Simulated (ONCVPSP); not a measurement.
# Pseudopotential generation for bromine: ONCV, PBE

Do these settings give a usable potential? It is generated, then checked for transferability, scattering, ghosts and hardness.

The numbers are computed with ONCVPSP 4.0.1 (PBE, scalar-relativistic, spin-unpolarised reference atom).

### 1 The design

Typed settings, in words:

```json
{
 "element": "bromine (Br, Z = 35)",
 "type": "optimised norm-conserving Vanderbilt (ONCV)",
 "frozen core": "[Ar]",
 "valence charge": "17",
 "reference configuration": "3d10 4s2 4p5",
 "partial waves": "4s: rc 1.20 bohr, ncon 5, nbas 8, qcut 4.4 1/bohr, 2 projectors, debl 3.9 Ha; 4p: rc 1.35 bohr, ncon 4, nbas 7, qcut 7.2 1/bohr, 2 projectors, debl 1.1 Ha; 3d: rc 0.65 bohr, ncon 5, nbas 10, qcut 19.8 1/bohr, 2 projectors, debl 3 Ha",
 "local potential": "polynomial inside 0.40 bohr (lpopt 5, dvloc0 3 Ha)",
 "core correction": "Teter function, fcfact 3.75, rcfact 1.1"
}
```

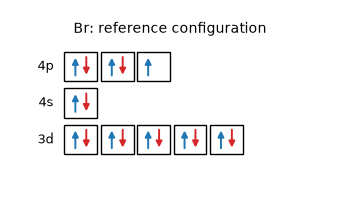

The outer shells as boxes. The arrows follow Hund's rule for the drawing; the calculation itself is spin-unpolarised.

An earlier all-electron run gives the scale for the radii.

All-electron outer shells of the reference configuration (PBE, scalar-relativistic, ld1.x):

```tsv
shell	level (eV)	outermost node (bohr)	outermost maximum (bohr)
3s	-238.08	0.23	0.48
3p	-173.49	0.21	0.48
3d	-66.72	–	0.43
4s	-20.13	0.67	1.41
4p	-7.86	0.70	1.66
```

### 2 Generating the potential

Br.dat reads:

```
# ATOM AND REFERENCE CONFIGURATION
# atsym  z   nc   nv     iexc    psfile
  Br 35.00    5    3        4      upf
#
#   n    l    f
    1    0    2.00
    2    0    2.00
    2    1    6.00
    3    0    2.00
    3    1    6.00
    3    2   10.00
    4    0    2.00
    4    1    5.00
#
# PSEUDOPOTENTIAL AND OPTIMIZATION
# lmax
    2
#
#   l,   rc,      ep,       ncon, nbas, qcut
    0    1.20    0.00    5    8    4.40
    1    1.35    0.00    4    7    7.20
    2    0.65    0.00    5   10   19.80
#
# LOCAL POTENTIAL
# lloc, lpopt,  rc(5),   dvloc0
    4    5    0.40    3.00
#
# VANDERBILT-KLEINMAN-BYLANDER PROJECTORs
# l, nproj, debl
    0    2    3.90
    1    2    1.10
    2    2    3.00
#
# MODEL CORE CHARGE
# icmod, fcfact, rcfact
    3    3.75    1.10
#
# LOG DERIVATIVE ANALYSIS
# epsh1, epsh2, depsh
   -4.00    5.00    0.02
#
# OUTPUT GRID
# rlmax, drl
    6.00    0.01
#
# TEST CONFIGURATIONS
# ncnf
    4
# nvcnf
#   n    l    f
    3
    3    2   10.00
    4    0    2.00
    4    1    4.00
#
    3
    3    2   10.00
    4    0    2.00
    4    1    3.00
#
    3
    3    2   10.00
    4    0    2.00
    4    1    2.00
#
    3
    3    2   10.00
    4    0    2.00
    4    1    1.00
#
```

Command:

```sh
$ oncvpsp.x < Br.dat > Br.out
```

The output, Br.out (without the consistency checks and plot data):

```text
ONCVPSP  (Optimized Norm-Conservinng Vanderbilt PSeudopotential)
scalar-relativistic version 4.0.1

#   n    l    f        energy (Ha)
    1    0    2.00    -4.8943222E+02
    2    0    2.00    -6.3690277E+01
    2    1    6.00    -5.6173473E+01
    3    0    2.00    -8.7490983E+00
    3    1    6.00    -6.3757134E+00
    3    2   10.00    -2.4518416E+00
    4    0    2.00    -7.3992800E-01
    4    1    5.00    -2.8883916E-01

Reference configufation results
  iterations    24
  all-electron total energy (Ha)   -2.60641272D+03

Begin loop to  construct optimized pseudo wave functions
and semi-local pseudopoentials for all angular momenta

   Wellstate for l =  0  n =  6
     eigenvalue =   3.1601
     asymptotic potential =   3.6601
     half-point radius =  2.9092

Calculating optimized projector #   1

 for l=   0

    Fraction of norm inside rc  0.210823
    Optimizing pswf for qcut=   4.38 a_B^-1,  ecut=   9.61 Ha
    Residual kinetic energy error=  3.61D-02 Ha

    Energy error per electron        Cutoff
         Ha          eV             Ha
         0.01000     0.27211       78.87
         0.00100     0.02721      108.46
         0.00010     0.00272      123.85
         0.00001     0.00027      155.04

Calculating optimized projector #   2

 for l=   0

    Fraction of norm inside rc  0.072725
    Optimizing pswf for qcut=   4.38 a_B^-1,  ecut=   9.61 Ha
    Residual kinetic energy error=  6.37D-02 Ha

    Energy error per electron        Cutoff
         Ha          eV             Ha
         0.01000     0.27211       12.83
         0.00100     0.02721       18.89
         0.00010     0.00272      143.87
         0.00001     0.00027      165.69

   Wellstate for l =  1  n =  5
     eigenvalue =   0.8112
     asymptotic potential =   1.3112
     half-point radius =  3.7766

Calculating optimized projector #   1

 for l=   1

    Fraction of norm inside rc  0.174915
    Optimizing pswf for qcut=   7.19 a_B^-1,  ecut=  25.86 Ha
    Residual kinetic energy error=  2.50D-04 Ha

    Energy error per electron        Cutoff
         Ha          eV             Ha
         0.01000     0.27211        3.86
         0.00100     0.02721       12.07
         0.00010     0.00272       61.30
         0.00001     0.00027       83.10

Calculating optimized projector #   2

 for l=   1

    Fraction of norm inside rc  0.105192
    Optimizing pswf for qcut=   7.19 a_B^-1,  ecut=  25.86 Ha
    Residual kinetic energy error=  1.00D-03 Ha

    Energy error per electron        Cutoff
         Ha          eV             Ha
         0.01000     0.27211       12.83
         0.00100     0.02721       25.90
         0.00010     0.00272       96.12
         0.00001     0.00027      115.80

   Wellstate for l =  2  n =  4
     eigenvalue =   0.5482
     asymptotic potential =   1.0482
     half-point radius =  3.2588

Calculating optimized projector #   1

 for l=   2

    Fraction of norm inside rc  0.657763
    Optimizing pswf for qcut=  19.78 a_B^-1,  ecut= 195.55 Ha
    Residual kinetic energy error=  2.12D-03 Ha

    Energy error per electron        Cutoff
         Ha          eV             Ha
         0.01000     0.27211      173.27
         0.00100     0.02721      272.04
         0.00010     0.00272      844.00
         0.00001     0.00027      944.43

Calculating optimized projector #   2

 for l=   2

    Fraction of norm inside rc  0.031101
    Optimizing pswf for qcut=  19.78 a_B^-1,  ecut= 195.55 Ha
    Residual kinetic energy error=  2.00D-04 Ha

    Energy error per electron        Cutoff
         Ha          eV             Ha
         0.01000     0.27211      138.19
         0.00100     0.02721      174.66
         0.00010     0.00272      207.40
         0.00001     0.00027      433.39

Construct Vanderbilt / Kleinmman-Bylander projectors

B matrix Hermiticity error, ll=   0
   1   2   -3.2129E-04

  Orthonormal projector coefficients  6.8983E+01  1.2416E+01

B matrix Hermiticity error, ll=   1
   1   2    6.4009E-05

  Orthonormal projector coefficients -1.2064E+02  8.0530E+00

B matrix Hermiticity error, ll=   2
   1   2    5.0991E-04

  Orthonormal projector coefficients -3.1397E+01 -1.0221E+01

Model core correction analysis
  based on d2Exc/dn_idn_j

d2excae - all-electron derivatives

   -4.098643D-02   -5.833208D-03   -3.229750D-03
   -5.833024D-03   -3.015719D-02   -2.413410D-02
   -3.229719D-03   -2.413425D-02   -2.359309D-02

d2excps - pseudofunction derivatives with no core correction

   -6.583098D-02   -6.545749D-03   -3.164758D-03
   -6.545524D-03   -3.104497D-02   -2.460693D-02
   -3.164769D-03   -2.460728D-02   -2.379284D-02

rms 2nd derivative error    8.296925E-03

rmatch, rhocmatch    0.6199   34.5958

Teter function model core charge with specified parameters

d2excps - pseudofunction derivatives with core correction

   -5.545975D-02   -6.288796D-03   -3.111128D-03
   -6.288557D-03   -3.098486D-02   -2.457612D-02
   -3.111134D-03   -2.457647D-02   -2.377570D-02

rms 2nd derivative error    4.842285E-03

Pseudoatom total energy -153.040711

Diagnostic tests using Vanderbilt-Kleinman-Bylander pseudopotentials
  1 or more projectors used as specified by nproj input data

   l    rcore       rmatch      e in        delta e   norm test  slope test

   0   1.2041301   1.2406901  -0.7399280   0.0000010   1.0000812   1.0000595
run_diag: lschvkbbe ERROR   2   1   0  60  3.16007200E+00  2.79406480E+00
   0   1.2041301   1.2406901   3.1600720  -0.3660072   0.0501151   0.0620280

   1   1.3571662   1.3983727  -0.2888392   0.0000060   1.0000520   1.0000364
   1   1.3571662   1.3983727   0.8111609   0.0000255   1.0001904   1.0001904

   2   0.6502515   0.6699946  -2.4518416  -0.0001152   1.0003363   1.0003601
   2   0.6502515   0.6699946   0.5481585  -0.0001820   1.0007079   1.0007079

 Testing for bound ghosts
   n   l    E NL Schr. Eq   E Basis Diag.   E Cutoff

       0                       -7.576681    179.06  WARNING - GHOST(-)
   1   0       -0.739927       -0.716153    179.06

       1                     -106.272054    119.35  WARNING - GHOST(-)
       1                       -4.677907    119.35  WARNING - GHOST(-)
   2   1       -0.288833       -0.250972    119.35

   3   2       -2.451957       -2.436858   1310.29

 Testing for highly-localized positive-energy ghosts
       l    <radius>/rc     E Basis Diag.   E Cutoff

       0        0.269864       17.843387    179.06  WARNING - GHOST(+)

Test configuration 0

   n   l     f        eae           eps        diff
   1   0  2.0000 -489.43222259
   2   0  2.0000  -63.69027665
   2   1  6.0000  -56.17347329
   3   0  2.0000   -8.74909825
   3   1  6.0000   -6.37571341
   3   2 10.0000   -2.45184156   -2.45195671   -1.15D-04
   4   0  2.0000   -0.73992800   -0.73992705    9.51D-07
   4   1  5.0000   -0.28883916   -0.28883320    5.95D-06

    Total energies and differences
      AE_ref= -2.60641272D+03  AE_tst= -2.60641272D+03  dif=  0.00D+00
      PS_ref= -1.53040711D+02  PS_tst= -1.53040711D+02  dif= -1.14D-13
      PSP excitation error=  1.14D-13

Test configuration 1

   n   l     f        eae           eps        diff
   1   0  2.0000 -489.85009186
   2   0  2.0000  -64.10483209
   2   1  6.0000  -56.58846601
   3   0  2.0000   -9.16127904
   3   1  6.0000   -6.78781641
   3   2 10.0000   -2.86339271   -2.86144722    1.95D-03
   4   0  2.0000   -1.11700682   -1.11700789   -1.07D-06
   4   1  4.0000   -0.64203818   -0.64205961   -2.14D-05

    Total energies and differences
      AE_ref= -2.60641272D+03  AE_tst= -2.60595137D+03  dif=  4.61D-01
      PS_ref= -1.53040711D+02  PS_tst= -1.52579269D+02  dif=  4.61D-01
      PSP excitation error= -8.80D-05

Test configuration 2

   n   l     f        eae           eps        diff
   1   0  2.0000 -490.33541981
   2   0  2.0000  -64.58373501
   2   1  6.0000  -57.06818863
   3   0  2.0000   -9.63552652
   3   1  6.0000   -7.26187731
   3   2 10.0000   -3.33636511   -3.33055628    5.81D-03
   4   0  2.0000   -1.53753508   -1.53747150    6.36D-05
   4   1  3.0000   -1.03727758   -1.03728497   -7.39D-06

    Total energies and differences
      AE_ref= -2.60641272D+03  AE_tst= -2.60511493D+03  dif=  1.30D+00
      PS_ref= -1.53040711D+02  PS_tst= -1.51742667D+02  dif=  1.30D+00
      PSP excitation error= -2.53D-04

Test configuration 3

   n   l     f        eae           eps        diff
   1   0  2.0000 -490.87923066
   2   0  2.0000  -65.11756358
   2   1  6.0000  -57.60327114
   3   0  2.0000  -10.16203841
   3   1  6.0000   -7.78806765
   3   2 10.0000   -3.86086265   -3.84896325    1.19D-02
   4   0  2.0000   -1.99197313   -1.99159350    3.80D-04
   4   1  2.0000   -1.46583636   -1.46561190    2.24D-04

    Total energies and differences
      AE_ref= -2.60641272D+03  AE_tst= -2.60386608D+03  dif=  2.55D+00
      PS_ref= -1.53040711D+02  PS_tst= -1.50493688D+02  dif=  2.55D+00
      PSP excitation error= -3.84D-04

Test configuration 4

   n   l     f        eae           eps        diff
   1   0  2.0000 -491.47606143
   2   0  2.0000  -65.70047427
   2   1  6.0000  -58.18791469
   3   0  2.0000  -10.73464727
   3   1  6.0000   -8.36019078
   3   2 10.0000   -4.43062841   -4.40985118    2.08D-02
   4   0  2.0000   -2.47385794   -2.47248260    1.38D-03
   4   1  1.0000   -1.92158968   -1.92049015    1.10D-03

    Total energies and differences
      AE_ref= -2.60641272D+03  AE_tst= -2.60217469D+03  dif=  4.24D+00
      PS_ref= -1.53040711D+02  PS_tst= -1.48802596D+02  dif=  4.24D+00
      PSP excitation error= -8.55D-05
```

It took 8.9 s on 1 thread, shared host.

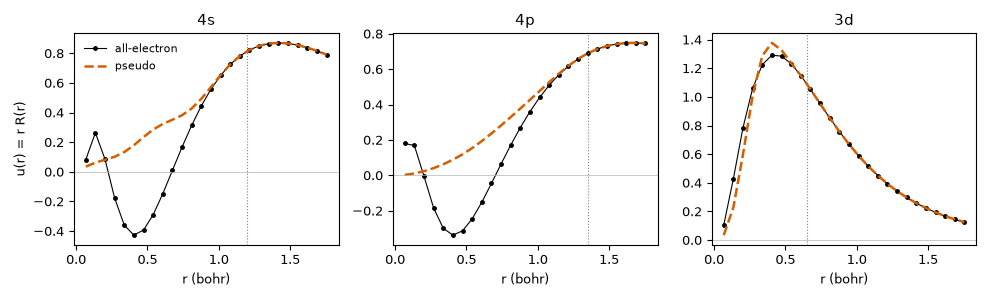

All-electron and pseudo partial waves (4s, 4p, 3d), with the matching radii dotted. The curves join 26 sampled radii, too few to resolve the innermost nodes.

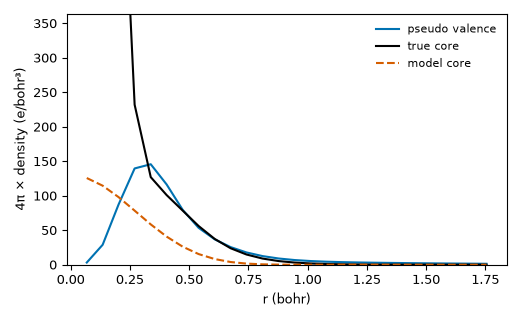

Valence density, true core and model core. The true core is left out near the nucleus, where the program caps it.

### 3 The configuration tests of the same run

Energies count from the reference configuration 3d10 4s2 4p5; the error is all-electron less pseudo.

| valence configuration | charge | ΔE all-electron (eV) | error AE − PS (meV) |
| --- | --- | --- | --- |
| 3d10 4s2 4p4 | +1 | 12.554 | -2.4 |
| 3d10 4s2 4p3 | +2 | 35.315 | -6.9 |
| 3d10 4s2 4p2 | +3 | 69.298 | -10 |
| 3d10 4s2 4p1 | +4 | 115.323 | -2.3 |

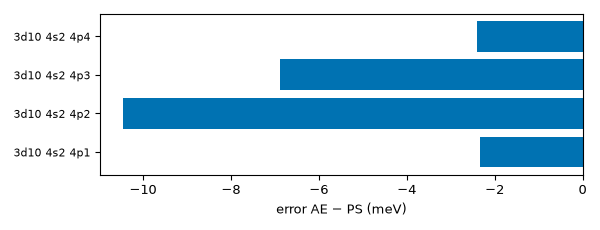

Error of the potential in each test configuration.

### 4 Scattering by logarithmic derivatives

Taken from the files of the generation run. The phase is arctan(r·R′/R) of the radial function R, unwrapped, with energies in Ha. A pole is an energy at which the radial function vanishes at the test radius. The pseudo phase is shifted by a multiple of π to meet the all-electron one at the reference energy. Levels narrower than the energy grid can be missing from the poles. The last column is the largest difference on the grid between −0.5 and +0.5 Ha.

```tsv
channel	radius (bohr)	reference (Ha)	poles AE	poles PS	window around the reference with phases within 0.05 rad (Ha)	largest difference near zero (rad)
s	1.22	-0.74	none	none	the whole range	0.000
p	1.37	-0.29	none	none	the whole range	0.000
d	0.66	-2.45	3.43	3.43	the whole range	0.000
```

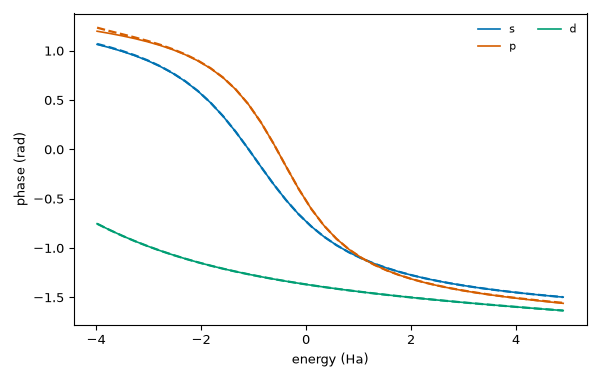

All-electron (solid) and pseudo (dashed) phases against energy.

### 5 Plane-wave cutoff and ghosts

Read off the output, the cutoffs (Ha) at which the residual kinetic energy of the hardest occupied pseudo-wave falls to 1 and 0.1 mHa per electron: 272 Ha and 844 Ha.

The program's own ghost test: GHOST(-) flagged for s at -206.2 eV, p at -2891.8 eV, p at -127.3 eV; GHOST(+) flagged for s at 485.5 eV.

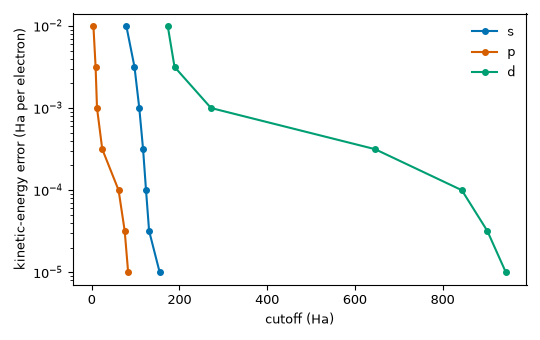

Convergence profile of the first projector's wave in each channel.

### 6 Summary of results

| quantity | value |
| --- | --- |
| cutoffs for 1 and 0.1 mHa per electron, occupied waves | 272 Ha and 844 Ha |
| bound ghosts | s at -206.17 eV, p at -2891.81 eV, p at -127.29 eV |
| GHOST(+) flags | s at 486 eV |
| largest test error (AE − PS) | -10 meV, for 3d10 4s2 4p2 |
| largest phase difference near zero energy, channels read | 0.000 rad |
| rms error of d²Exc/dn², without and with the model core | 8.30 and 4.84 mHa |

What this shows: It has a bound ghost (s, p), a state that the atom doesn't have, and that rules the file out. By total energies transferability is good: the largest error is 10 meV on 69.3 eV, for 3d10 4s2 4p2. Atomic tests can pass in spite of a ghost, since they solve only for the levels asked. The potential is very hard: the looser tolerance needs 272 Ha. The tighter tolerance needs 844 Ha, and converged work needs a cutoff nearer that. At the looser tolerance the 3d wave is the slowest; 4s needs 108 Ha. Near zero energy the phases of the channels with partial waves agree within 0.001 rad. The program also flags highly localised states, GHOST(+) (s). These are tests on the free atom; a crystal test is still owed.
